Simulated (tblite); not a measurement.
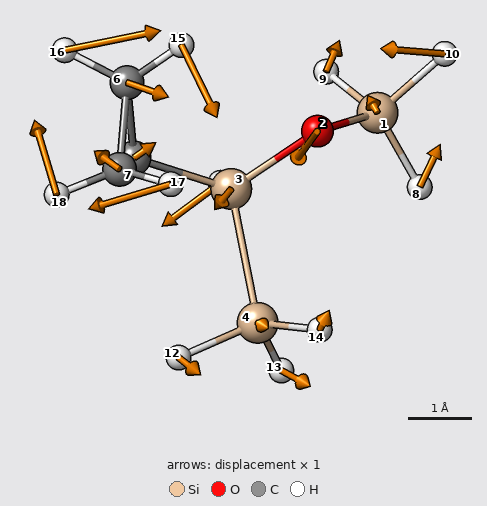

A relaxation of C3H11OSi3 (multiplicity 2). The starting structure is drawn; orange arrows show the displacements, at their true length. The two geometries are superimposed by the best rigid fit.

Style: ball-and-stick. Shown from a free direction.

These are results of GFN2-xTB geometry optimisation, gas phase (tblite 0.8.0), not measurements. 

> What happened in the run?

The atom that moves furthest after the best rigid fit is an H atom (1.65 Å). By element the largest moves are H 1.65 Å, O 1.48 Å, C 0.84 Å, Si 0.54 Å. Among the contacts that change: Si–Si 2.818 → 3.200 Å, O–Si 1.712 → 1.612 Å, Si–Si 2.234 → 2.327 Å, O–Si 1.716 → 1.632 Å. Bond angles that change, for instance: Si–O–Si 110.6° → 161.2°, Si–C–C 122.8° → 139.5°, Si–C–C 121.9° → 137.4°. Among other motions, torsion angles change about O–Si by about 150°, O–Si by about 150°, Si–Si by about 35°. After 182 geometry steps the energy has fallen by 1.196 eV. Cost: 1.7 s on 1 thread of Arm Neoverse V1, on a shared host.
